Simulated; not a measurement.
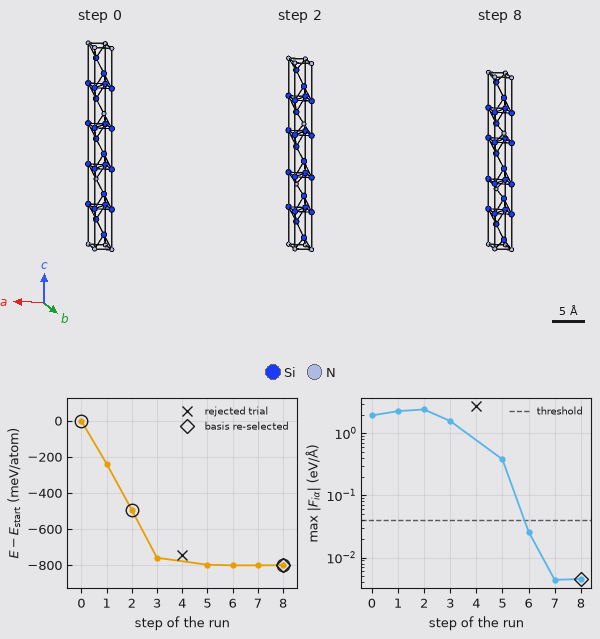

Frames of a relaxation of solid Si4N (a generated structure, set up in R-3m) (coarse preliminary run), marked on the history of the run. A ball-and-stick model of the conventional cell (3 times the calculation's cell), seen from a free direction. Lengths and directions refer to the drawn axes.

The calculation used an electronic-structure code, DFT PBE, scalar-relativistic, plane waves, PAW. Settings: plane-wave cutoff 420 eV; k-point mesh 6 × 6 × 6; occupations gaussian; smearing width 0.1 eV; collinear spin; cell and atoms relaxed; force threshold 0.04 eV/Å; at most 70 steps.

> Describe the path.

The largest moves relative to the cell, 0.55 Å, are those of Si atoms. N stays in place. The drawn cell changes as follows: a = b 2.768 → 2.739 Å (−1.1 %), c 33.696 → 28.767 Å (−14.6 %); the volume changes by −16.4 %. Among the contacts that change: N–Si 2.728 → 2.072 Å, Si–Si 2.768 → 2.739 Å, Si–Si 2.791 → 2.820 Å, Si–Si 2.746 → 2.741 Å. The space group stays R-3m (No. 166). After 6 accepted moves (8 points after the start) the energy has fallen by 800 meV per atom. The largest force component goes from 1.9 to 0.0045 eV/Å. Pressure: −10.44 GPa at the start and −0.19 GPa at the end. The line search rejected the trial step at point 4 of the run, counted from 0. The SCF was repeated once at an unchanged geometry on a basis and grid sized afresh for the cell, which shifted the energy by 0.7 meV per atom at most. The program noted that the starting moments weren't kept. The run may lie on a higher electronic state than the lowest, so the end point isn't shown to be the ground-state structure. The run took 2.7 min on 1 thread of Intel(R) Xeon(R) Processor @ 2.70GHz, on a shared host, peak memory 0.49 GiB. Energy changes below include the shifts from bases selected anew. From step 0 to 2: Si atoms move most (0.36 Å), volume −11.5 %, energy −493 meV per atom. From step 2 to 8: Si atoms move most (0.21 Å), volume −5.5 %, energy −307 meV per atom.
